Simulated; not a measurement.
**Geometry relaxation of Zr$_{4}$S$_{8}$N (part 1 of 2)**

System: Zr$_{4}$S$_{8}$N (slab, 13 atoms in the cell).
Method: DFT PBE+D3(BJ), scalar-relativistic, plane waves, PAW, PAW set soft_1, spin-polarised.

The input holds or restrains some coordinates. Forces given for the steps count only the free coordinates. Figures and captions count atoms from 1; the log counts them from 0 in places.

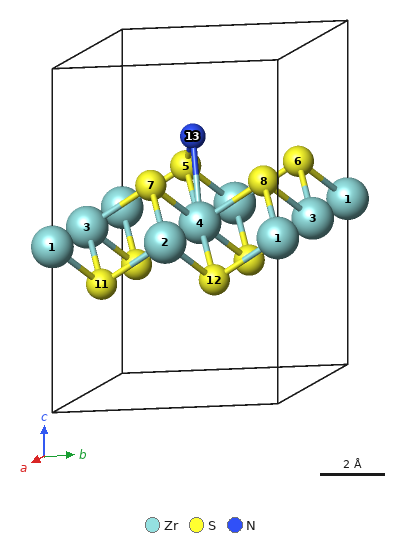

*The starting structure (ball-and-stick view of the cell of the calculation, with the vacuum cut short, seen slightly off an axis; atoms are numbered from 1 in the order of the input). An atom can appear more than once, as a periodic image.*

## Input file
```yaml
crystal:
  lattice:
    - [7.2984886156, -1.0e-10, 0.0]
    - [-3.6492443077, 6.3206765503, 0.0]
    - [0.0, 0.0, 18.4173079294]
  atoms:
    - { symbol: Zr, position: [0.0, 0.0, 0.2963871802] }
    - { symbol: Zr, position: [0.0, 0.5, 0.2963871802] }
    - { symbol: Zr, position: [0.5, 0.0, 0.2963871802] }
    - { symbol: Zr, position: [0.5, 0.5, 0.2963871802] }
    - { symbol: S, position: [0.1666666667, 0.3333333333, 0.3755873527] }
    - { symbol: S, position: [0.1666666667, 0.8333333333, 0.3755873527] }
    - { symbol: S, position: [0.6666666667, 0.3333333333, 0.3755873527] }
    - { symbol: S, position: [0.6666666667, 0.8333333333, 0.3755873527] }
    - { symbol: S, position: [0.3333333333, 0.1666666667, 0.2171870078] }
    - { symbol: S, position: [0.3333333333, 0.6666666667, 0.2171870078] }
    - { symbol: S, position: [0.8333333333, 0.1666666667, 0.2171870078] }
    - { symbol: S, position: [0.8333333333, 0.6666666667, 0.2171870078] }
    - { symbol: "N", position: [0.3333333333, 0.4166666667, 0.4371727483], spin: 3.0 }
basis:
  ecutwfc: 420
kpoints:
  mp_grid: { grid: [6, 6, 1] }
hamiltonian:
  xc: pbe
  pseudopotentials: { kind: paw, paw: { folder: soft_1 } }
  dispersion: d3bj
scf:
  occupations: { method: gaussian, width: 0.05 }
output:
  forces: true
  eigenvalues: true
  populations: true
  write_density: true
  write_potential: true
  elf: true
  volumetric_format: npy
magnetization:
  spin_polarized: true
relax:
  adjacent_minimum: "off"
  f_tol: 0.025
  max_steps: 16
  constraints:
    - { sites: [0, 1, 2, 3, 4, 5, 6, 7, 8, 9, 10, 11] }
    - { sites: [12], fix: xy }
efield:
  axis: 3
  dipole_correction: true
  ramp_width: 0.04
```

Command:
```bash
dft run input.yaml --threads 4 --pin off --max-ram 12288MiB --backend cpu --events-out ev --progress --plain --runs-dir out
```

## Log
```
Engine: dft, aarch64-unknown-linux-gnu
Pseudopotentials: kind: paw
Pseudopotential: Zr, paw, valence charge 12, recommended cutoff 420 eV (normal), [file]
Pseudopotential: S, paw, valence charge 6, recommended cutoff 420 eV (normal), [file]
Pseudopotential: N, paw, valence charge 5, recommended cutoff 420 eV (normal), [file]
Functional definition: PBE
  parameter kappa = 0.804
  parameter beta = 0.06672455060314922
  exchange = pbe_x(kappa = kappa, mu = beta*pi^2/3)
  correlation = pbe_c(beta = beta)
Crystal: 13 atoms, lattice volume = 849.616 Å³
Basis set: ecut = 420 eV, 16657 PW (Γ), exchange–correlation on 100×100×250 points (8 copies of the dense FFT grid, shifted against one another)
Bands: 65, of which v1, the nominal top of the filled ones, is band 51 counted from 1 (50 counted from 0)
Symmetry: 2 space group operations
k-points: 13 of 36 (time reversal used)
Non-local potential: Zr, projectors of the file, l = 0: 3, l = 1: 2, l = 2: 2, l = 3: 1
Non-local potential: S, projectors of the file, l = 0: 2, l = 1: 2, l = 2: 1
Non-local potential: N, projectors of the file, l = 0: 2, l = 1: 2, l = 2: 1
PAW form: soft (Blöchl's): semilocal exchange-correlation on the pseudo side does not see the compensation charge
PAW one-centre angular grid: Zr, 590 points (default); XC on 64 Gauss nodes
PAW one-centre angular grid: S, 110 points (default); XC on 64 Gauss nodes
PAW one-centre angular grid: N, 110 points (default); XC on 64 Gauss nodes
Initial density: superposition of atomic densities (neutral atoms: chi_scale 0, normalization atom)
Starting moments: Σ|m| = 3 μB on 1 of 13 sites
Initial wavefunctions: pseudopotential atomic-orbital guess
Functional: x = pbe(κ = 0.804, μ = 0.2195149727645171), c = pbe(β = 0.06672455060314922)
SCF iter   1: F=—  HF=-24354.372210 eV  |F-HF|=—  |Δ(HF+E_count)|=         —  Δρ=1.98e-2 (↑1.74e-2 ↓1.98e-2)  dr2=1.11e1  dr2_m=1.12e0  M=1.446 μB ∫|m|=1.923 μB  β_m=0.58  ethr=3.10e-3  p=-0.000 e·Å  D=-7.00e-7 V/Å  ΔV_dip=0.00 eV  dr2_dipole=9.16e-2  V_vac-E_F(+/−)=6.25/6.25 eV  ⟨swp⟩=8.5  Hψ=8753  notcnv=0  defer=3
Mixer restart at iter 1: flushing history
efield: sawtooth ramp at fractional position 0.8072 (placed from the atoms, in the widest stretch of the axis that holds none; the zero of the levels goes with the place), width 0.0400; the density the first Hamiltonian is built on has a dipole p = -0.000 e·Å; the dipole correction subtracts the counter field D = -7.00e-7 V/Å, which shifts the + side's vacuum level by +0.00 eV against the − side's; the planar-averaged density in the ramp window peaks in size at 3.6e-7 e/Å³
preconditioner: auto → LDOS  [metal: Δε(μ)=0.015 eV  Ē_g=8.104 eV  σ=0.050 eV  W_gap=0.16  n_scr=94 (ndim 8)  ℏωp=10.4 eV  f_vac=0.627  D(μ)=4.91/eV (n_scr^D=10)]
spin=Collinear: LDOS preconditioning applied to the charge; magnetization (m = ρ↑ − ρ↓) channel mixes plain (no charge-response kernel on spin).
SCF iter   2: F=—  HF=-24353.271771 eV  |F-HF|=—  |Δ(HF+E_count)|=    1.10e0  Δρ=1.15e-2 (↑1.06e-2 ↓1.15e-2)  dr2=3.36e0  dr2_m=4.00e-1  M=1.282 μB ∫|m|=1.768 μB  β_m=0.46  ethr=3.10e-3  p=-0.010 e·Å  D=-2.05e-3 V/Å  ΔV_dip=0.04 eV  dr2_dipole=3.50e-2  V_vac-E_F(+/−)=5.86/5.83 eV  ⟨swp⟩=3.0  Hψ=3072  notcnv=0  defer=212
density mixer auto → msr1: a metal under ldos (density of states about μ 0.45 of a free-electron gas's, 94 screened modes)
SCF iter   3: F=—  HF=-24353.488099 eV  |F-HF|=—  |Δ(HF+E_count)|=   2.16e-1  Δρ=4.22e-3 (↑4.22e-3 ↓3.51e-3)  dr2=1.83e-1  dr2_m=4.32e-2  M=1.157 μB ∫|m|=1.529 μB  β_m=0.63  ethr=3.10e-3  p=-0.024 e·Å  D=-5.18e-3 V/Å  ΔV_dip=0.10 eV  dr2_dipole=9.41e-5  V_vac-E_F(+/−)=5.74/5.65 eV  ⟨swp⟩=3.0  Hψ=2855  notcnv=0  defer=212
SCF iter   4: F=—  HF=-24353.663897 eV  |F-HF|=—  |Δ(HF+E_count)|=         —  Δρ=2.34e-3 (↑1.89e-3 ↓2.34e-3)  dr2=7.66e-2  dr2_m=2.79e-2  M=1.026 μB ∫|m|=1.283 μB  β_m=0.63  ethr=1.81e-4  p=-0.059 e·Å  D=-1.27e-2 V/Å  ΔV_dip=0.23 eV  dr2_dipole=6.00e-4  V_vac-E_F(+/−)=5.82/5.59 eV  ⟨swp⟩=2.3  Hψ=3000  notcnv=0  defer=231
SCF iter   5: F=—  HF=-24353.641580 eV  |F-HF|=—  |Δ(HF+E_count)|=   2.23e-2  Δρ=7.74e-4 (↑5.77e-4 ↓7.74e-4)  dr2=8.71e-3  dr2_m=2.47e-3  M=1.034 μB ∫|m|=1.245 μB  β_m=0.68  ethr=7.59e-5  p=-0.078 e·Å  D=-1.67e-2 V/Å  ΔV_dip=0.31 eV  dr2_dipole=1.79e-6  V_vac-E_F(+/−)=5.93/5.62 eV  ⟨swp⟩=2.0  Hψ=2735  notcnv=0  defer=231
SCF iter   6: F=—  HF=-24353.643394 eV  |F-HF|=—  |Δ(HF+E_count)|=   1.81e-3  Δρ=4.71e-4 (↑3.92e-4 ↓4.71e-4)  dr2=8.47e-3  dr2_m=9.85e-4  M=1.029 μB ∫|m|=1.221 μB  β_m=0.61  ethr=8.62e-6  p=-0.073 e·Å  D=-1.55e-2 V/Å  ΔV_dip=0.29 eV  dr2_dipole=4.81e-4  V_vac-E_F(+/−)=5.91/5.62 eV  ⟨swp⟩=2.8  Hψ=3087  notcnv=0  defer=231
SCF iter   7: F=—  HF=-24353.642526 eV  |F-HF|=—  |Δ(HF+E_count)|=   8.67e-4  Δρ=1.74e-4 (↑1.74e-4 ↓1.51e-4)  dr2=1.86e-4  dr2_m=1.87e-4  M=1.029 μB ∫|m|=1.206 μB  β_m=0.59  ethr=8.38e-6  p=-0.079 e·Å  D=-1.69e-2 V/Å  ΔV_dip=0.31 eV  dr2_dipole=4.02e-6  V_vac-E_F(+/−)=5.93/5.62 eV  ⟨swp⟩=2.0  Hψ=2337  notcnv=0  defer=231
SCF iter   8: F=—  HF=-24353.642671 eV  |F-HF|=—  |Δ(HF+E_count)|=   1.44e-4  Δρ=7.67e-5 (↑7.67e-5 ↓7.40e-5)  dr2=1.34e-5  dr2_m=4.11e-5  M=1.028 μB ∫|m|=1.197 μB  β_m=0.74  ethr=1.84e-7  p=-0.079 e·Å  D=-1.68e-2 V/Å  ΔV_dip=0.31 eV  dr2_dipole=4.38e-8  V_vac-E_F(+/−)=5.93/5.62 eV  ⟨swp⟩=3.1  Hψ=3195  notcnv=0  defer=231
SCF iter   9: F=—  HF=-24353.642759 eV  |F-HF|=—  |Δ(HF+E_count)|=   8.82e-5  Δρ=2.29e-5 (↑2.25e-5 ↓2.29e-5)  dr2=2.38e-5  dr2_m=2.26e-6  M=1.026 μB ∫|m|=1.190 μB  β_m=0.68  ethr=1.33e-8  p=-0.079 e·Å  D=-1.69e-2 V/Å  ΔV_dip=0.31 eV  dr2_dipole=2.12e-6  V_vac-E_F(+/−)=5.94/5.63 eV  ⟨swp⟩=3.1  Hψ=3649  notcnv=0  defer=231
SCF iter  10: F=-24353.642759 eV  HF=-24353.642759 eV  |F-HF|=5.05e-8  |Δ(HF+E_count)|=   1.67e-8  Δρ=9.36e-6 (↑7.01e-6 ↓9.36e-6)  dr2=3.61e-6  dr2_m=1.35e-7  M=1.026 μB ∫|m|=1.188 μB  ethr=1.33e-8  p=-0.079 e·Å  D=-1.68e-2 V/Å  ΔV_dip=0.31 eV  dr2_dipole=1.87e-8  V_vac-E_F(+/−)=5.94/5.63 eV  ⟨swp⟩=23.4  Hψ=18660  notcnv=0
SCF 1 converged in 10 iterations: F = -24353.642759 eV  dr2 = 3.61e-6
  greatest PAW one-centre occupation: 0.997 electrons in one spin orbital (limit 2), on the Zr atom at site 1 (counted from 0), in its partial waves of l = 0
relax step   1: F+E_penalty+E_count = -24353.64275888 eV  Δ(F+E_penalty+E_count) = +0.000e0 eV  max|allowed force component| = 4.774e-1 eV/Å  Δτ_max = 0.0000 Å  (10 SCF iters, dr2 threshold 1.56e-5 eV, accepted)
Initial density: handed on by an earlier stage of this run
Starting moments: Σ|m| = 3 μB on 1 of 13 sites; this step starts from the density that it was given
Initial wavefunctions: those handed on with the density
iter 1 solved again at ethr=5.19e-7 eV; its pass at ethr=3.10e-3 eV (dr2=5.24e-4 eV) is discarded
SCF iter   1: F=—  HF=-24353.644931 eV  |F-HF|=—  |Δ(HF+E_count)|=         —  Δρ=3.60e-4 (↑2.56e-4 ↓3.60e-4)  dr2=5.29e-4  dr2_m=5.83e-4  M=1.027 μB ∫|m|=1.192 μB  β_m=1.00  ethr=5.19e-7  p=-0.079 e·Å  D=-1.68e-2 V/Å  ΔV_dip=0.31 eV  dr2_dipole=2.32e-5  V_vac-E_F(+/−)=5.94/5.63 eV  ⟨swp⟩=2.6  Hψ=5265  notcnv=0  defer=45
efield: sawtooth ramp at fractional position 0.8072 (handed on by an earlier solve), width 0.0400; the density the first Hamiltonian is built on has a dipole p = -0.079 e·Å; the dipole correction subtracts the counter field D = -1.68e-2 V/Å, which shifts the + side's vacuum level by +0.31 eV against the − side's; the planar-averaged density in the ramp window peaks in size at 3.9e-7 e/Å³
preconditioner: auto → LDOS  [metal: Δε(μ)=0.033 eV  Ē_g=7.340 eV  σ=0.050 eV  W_gap=0.36  n_scr=82 (ndim 8)  ℏωp=10.4 eV  f_vac=0.642  D(μ)=1.10/eV (n_scr^D=2)]
spin=Collinear: LDOS preconditioning applied to the charge; magnetization (m = ρ↑ − ρ↓) channel mixes plain (no charge-response kernel on spin).
SCF iter   2: F=—  HF=-24353.645947 eV  |F-HF|=—  |Δ(HF+E_count)|=   1.02e-3  Δρ=1.15e-4 (↑8.07e-5 ↓1.15e-4)  dr2=1.37e-4  dr2_m=1.89e-5  M=1.027 μB ∫|m|=1.193 μB  β_m=0.34  ethr=5.19e-7  p=-0.080 e·Å  D=-1.71e-2 V/Å  ΔV_dip=0.31 eV  dr2_dipole=2.29e-6  V_vac-E_F(+/−)=5.94/5.63 eV  ⟨swp⟩=2.3  Hψ=2597  notcnv=0  defer=42
density mixer auto → msr1: a metal under ldos (density of states about μ 0.48 of a free-electron gas's, 94 screened modes)
SCF iter   3: F=—  HF=-24353.646122 eV  |F-HF|=—  |Δ(HF+E_count)|=   1.75e-4  Δρ=6.30e-5 (↑6.30e-5 ↓4.86e-5)  dr2=3.49e-5  dr2_m=9.45e-6  M=1.028 μB ∫|m|=1.193 μB  β_m=0.46  ethr=1.36e-7  p=-0.080 e·Å  D=-1.71e-2 V/Å  ΔV_dip=0.32 eV  dr2_dipole=1.26e-6  V_vac-E_F(+/−)=5.94/5.63 eV  ⟨swp⟩=2.5  Hψ=2812  notcnv=0  defer=43
SCF iter   4: F=—  HF=-24353.646164 eV  |F-HF|=—  |Δ(HF+E_count)|=   4.23e-5  Δρ=3.28e-5 (↑3.28e-5 ↓1.99e-5)  dr2=1.23e-5  dr2_m=1.76e-6  M=1.028 μB ∫|m|=1.193 μB  β_m=0.69  ethr=3.45e-8  p=-0.080 e·Å  D=-1.71e-2 V/Å  ΔV_dip=0.31 eV  dr2_dipole=1.62e-7  V_vac-E_F(+/−)=5.94/5.63 eV  ⟨swp⟩=2.0  Hψ=2588  notcnv=0  defer=43
SCF iter   5: F=-24353.646162 eV  HF=-24353.646172 eV  |F-HF|=9.94e-6  |Δ(HF+E_count)|=   8.38e-6  Δρ=1.26e-5 (↑1.26e-5 ↓1.04e-5)  dr2=1.13e-5  dr2_m=1.16e-7  M=1.028 μB ∫|m|=1.193 μB  ethr=1.22e-8  p=-0.080 e·Å  D=-1.70e-2 V/Å  ΔV_dip=0.31 eV  dr2_dipole=2.29e-6  V_vac-E_F(+/−)=5.94/5.63 eV  ⟨swp⟩=17.7  Hψ=16216  notcnv=0
SCF 2 converged in 5 iterations: F = -24353.646162 eV  dr2 = 1.13e-5
relax step   2: F+E_penalty+E_count = -24353.64616247 eV  Δ(F+E_penalty+E_count) = -3.404e-3 eV  max|allowed force component| = 3.097e-1 eV/Å  Δτ_max = 0.0087 Å  (5 SCF iters, dr2 threshold 1.42e-5 eV, accepted)
SCF iter   1: F=—  HF=-24353.644914 eV  |F-HF|=—  |Δ(HF+E_count)|=         —  Δρ=6.59e-4 (↑4.79e-4 ↓6.59e-4)  dr2=1.73e-3  dr2_m=2.00e-3  M=1.029 μB ∫|m|=1.200 μB  β_m=1.00  ethr=1.81e-5  p=-0.080 e·Å  D=-1.70e-2 V/Å  ΔV_dip=0.31 eV  dr2_dipole=9.57e-5  V_vac-E_F(+/−)=5.94/5.63 eV  ⟨swp⟩=2.7  Hψ=3197  notcnv=0  defer=108
efield: sawtooth ramp at fractional position 0.8072 (handed on by an earlier solve), width 0.0400; the density the first Hamiltonian is built on has a dipole p = -0.080 e·Å; the dipole correction subtracts the counter field D = -1.70e-2 V/Å, which shifts the + side's vacuum level by +0.31 eV against the − side's; the planar-averaged density in the ramp window peaks in size at 4.1e-7 e/Å³
preconditioner: auto → LDOS  [metal: Δε(μ)=0.029 eV  Ē_g=7.335 eV  σ=0.050 eV  W_gap=0.32  n_scr=82 (ndim 8)  ℏωp=10.4 eV  f_vac=0.642  D(μ)=1.19/eV (n_scr^D=2)]
spin=Collinear: LDOS preconditioning applied to the charge; magnetization (m = ρ↑ − ρ↓) channel mixes plain (no charge-response kernel on spin).
SCF iter   2: F=—  HF=-24353.648085 eV  |F-HF|=—  |Δ(HF+E_count)|=         —  Δρ=2.13e-4 (↑1.55e-4 ↓2.13e-4)  dr2=4.64e-4  dr2_m=6.95e-5  M=1.031 μB ∫|m|=1.202 μB  β_m=0.30  ethr=1.71e-6  p=-0.082 e·Å  D=-1.75e-2 V/Å  ΔV_dip=0.32 eV  dr2_dipole=1.27e-5  V_vac-E_F(+/−)=5.95/5.62 eV  ⟨swp⟩=3.0  Hψ=3127  notcnv=0  defer=104
Mixer restart at iter 2: flushing history
density mixer auto → msr1: a metal under ldos (density of states about μ 0.48 of a free-electron gas's, 94 screened modes)
SCF iter   3: F=—  HF=-24353.648541 eV  |F-HF|=—  |Δ(HF+E_count)|=   4.56e-4  Δρ=1.36e-4 (↑1.16e-4 ↓1.36e-4)  dr2=1.72e-4  dr2_m=4.47e-5  M=1.031 μB ∫|m|=1.202 μB  β_m=0.46  ethr=4.59e-7  p=-0.083 e·Å  D=-1.76e-2 V/Å  ΔV_dip=0.32 eV  dr2_dipole=6.03e-6  V_vac-E_F(+/−)=5.95/5.62 eV  ⟨swp⟩=2.0  Hψ=2589  notcnv=0  defer=105
SCF iter   4: F=—  HF=-24353.648820 eV  |F-HF|=—  |Δ(HF+E_count)|=   2.78e-4  Δρ=7.15e-5 (↑7.15e-5 ↓4.24e-5)  dr2=5.05e-5  dr2_m=1.27e-5  M=1.032 μB ∫|m|=1.202 μB  β_m=0.73  ethr=1.70e-7  p=-0.082 e·Å  D=-1.75e-2 V/Å  ΔV_dip=0.32 eV  dr2_dipole=1.65e-6  V_vac-E_F(+/−)=5.95/5.62 eV  ⟨swp⟩=2.5  Hψ=2812  notcnv=0  defer=106
SCF iter   5: F=—  HF=-24353.648847 eV  |F-HF|=—  |Δ(HF+E_count)|=   2.73e-5  Δρ=1.43e-5 (↑1.43e-5 ↓1.05e-5)  dr2=1.23e-5  dr2_m=4.05e-7  M=1.033 μB ∫|m|=1.203 μB  β_m=0.62  ethr=5.00e-8  p=-0.082 e·Å  D=-1.75e-2 V/Å  ΔV_dip=0.32 eV  dr2_dipole=1.52e-6  V_vac-E_F(+/−)=5.94/5.62 eV  ⟨swp⟩=2.0  Hψ=2587  notcnv=0  defer=106
SCF iter   6: F=-24353.648848 eV  HF=-24353.648848 eV  |F-HF|=5.24e-8  |Δ(HF+E_count)|=   8.01e-7  Δρ=6.03e-6 (↑6.03e-6 ↓4.73e-6)  dr2=2.29e-6  dr2_m=3.27e-8  M=1.032 μB ∫|m|=1.203 μB  ethr=5.94e-9  p=-0.082 e·Å  D=-1.74e-2 V/Å  ΔV_dip=0.32 eV  dr2_dipole=3.59e-7  V_vac-E_F(+/−)=5.94/5.62 eV  ⟨swp⟩=18.9  Hψ=17314  notcnv=0
SCF 3 converged in 6 iterations: F = -24353.648848 eV  dr2 = 2.29e-6
relax step   3: F+E_penalty+E_count = -24353.64884776 eV  Δ(F+E_penalty+E_count) = -2.685e-3 eV  max|allowed force component| = 2.116e-2 eV/Å  Δτ_max = 0.0161 Å  (6 SCF iters, dr2 threshold 5.99e-6 eV, accepted)
iter 1 solved again at ethr=3.65e-10 eV; its pass at ethr=3.10e-3 eV (dr2=3.69e-7 eV) is discarded
SCF iter   1: F=—  HF=-24353.648847 eV  |F-HF|=—  |Δ(HF+E_count)|=         —  Δρ=4.46e-6 (↑4.46e-6 ↓3.71e-6)  dr2=3.69e-7  dr2_m=6.07e-8  M=1.033 μB ∫|m|=1.203 μB  β_m=1.00  ethr=3.65e-10  p=-0.082 e·Å  D=-1.74e-2 V/Å  ΔV_dip=0.32 eV  dr2_dipole=6.02e-8  V_vac-E_F(+/−)=5.94/5.62 eV  ⟨swp⟩=1.0  Hψ=4108  notcnv=0
efield: sawtooth ramp at fractional position 0.8072 (handed on by an earlier solve), width 0.0400; the density the first Hamiltonian is built on has a dipole p = -0.082 e·Å; the dipole correction subtracts the counter field D = -1.74e-2 V/Å, which shifts the + side's vacuum level by +0.32 eV against the − side's; the planar-averaged density in the ramp window peaks in size at 4.0e-7 e/Å³
preconditioner: auto → LDOS  [metal: Δε(μ)=0.023 eV  Ē_g=7.335 eV  σ=0.050 eV  W_gap=0.26  n_scr=82 (ndim 8)  ℏωp=10.4 eV  f_vac=0.642  D(μ)=1.29/eV (n_scr^D=2)]
spin=Collinear: LDOS preconditioning applied to the charge; magnetization (m = ρ↑ − ρ↓) channel mixes plain (no charge-response kernel on spin).
SCF iter   2: F=—  HF=-24353.648848 eV  |F-HF|=—  |Δ(HF+E_count)|=   1.22e-6  Δρ=2.32e-6 (↑2.28e-6 ↓2.32e-6)  dr2=5.99e-8  dr2_m=9.04e-9  M=1.033 μB ∫|m|=1.203 μB  β_m=0.39  ethr=3.65e-10  p=-0.082 e·Å  D=-1.74e-2 V/Å  ΔV_dip=0.32 eV  dr2_dipole=2.22e-9  V_vac-E_F(+/−)=5.94/5.62 eV  ⟨swp⟩=2.0  Hψ=2484  notcnv=0
density mixer auto → msr1: a metal under ldos (density of states about μ 0.48 of a free-electron gas's, 94 screened modes)
SCF iter   3: F=-24353.648850 eV  HF=-24353.648850 eV  |F-HF|=4.24e-7  |Δ(HF+E_count)|=   1.09e-6  Δρ=1.26e-6 (↑1.18e-6 ↓1.26e-6)  dr2=8.06e-8  dr2_m=7.71e-10  M=1.033 μB ∫|m|=1.203 μB  ethr=5.93e-11  p=-0.082 e·Å  D=-1.74e-2 V/Å  ΔV_dip=0.32 eV  dr2_dipole=1.13e-8  V_vac-E_F(+/−)=5.94/5.62 eV  ⟨swp⟩=9.1  Hψ=12507  notcnv=0
SCF 4 converged in 3 iterations: F = -24353.648850 eV  dr2 = 8.06e-8
relax step   4: F+E_penalty+E_count = -24353.64884995 eV  Δ(F+E_penalty+E_count) = -2.181e-6 eV  max|allowed force component| = 2.237e-2 eV/Å  Δτ_max = 0.0000 Å  (3 SCF iters, accepted)
```

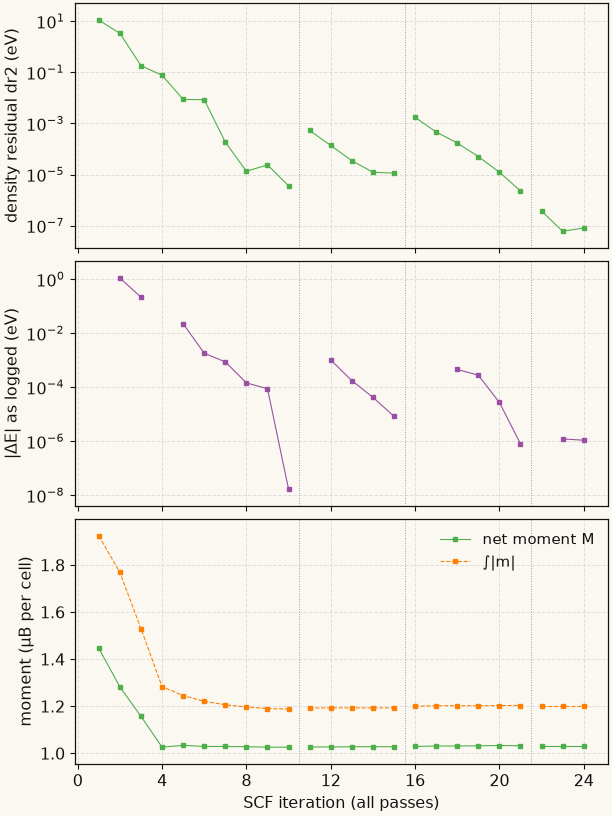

*Convergence of the self-consistent field: density residual dr2, size of the energy change and magnetic moment against the SCF iteration. The dotted lines part the SCF passes of the relaxation: geometry steps, rejected trials and re-solves on a re-selected basis.*

The passes take 10, 5, 6 and 3 iterations. The net moment goes from 1.4 to 1.0 μB per cell.

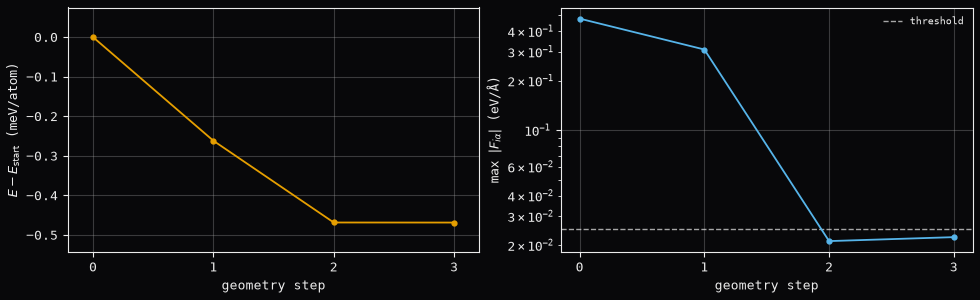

*Progress of the restrained relaxation, step by step (the first geometry is step 0 here and step 1 in the log).*

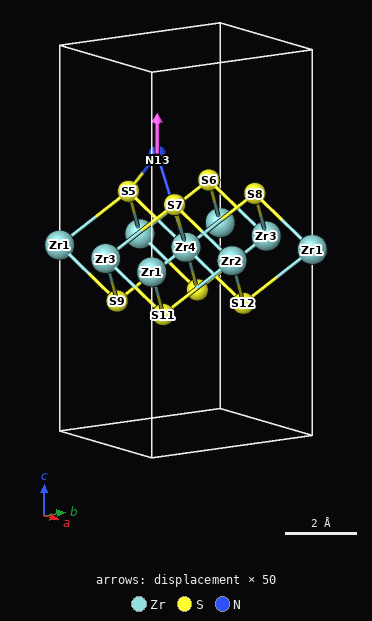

*The starting structure with the displacements as pink arrows, magnified 50 times (ball-and-stick view of the cell of the calculation, with the vacuum cut short, seen slightly off an axis).*

The energy falls by 0.5 meV per atom in 3 geometry steps. Largest force component: 0.48 eV/Å at the start, 0.022 eV/Å at the end. N13 moves most: 0.025 Å. S and Zr stay in place. The cell stays as it was. Among the contacts that change: Zr4–N13 2.799 → 2.822 Å, S5–N13 1.548 → 1.566 Å. (Atoms are counted from 1 in the order of the input.)

Timing: the PBE+D3(BJ) relaxation behind this (13 atoms in its input) took 3 min on 4 threads of Arm Neoverse V1, with a peak memory of 2.2 GiB. The host was shared with other jobs. The program was a development build.
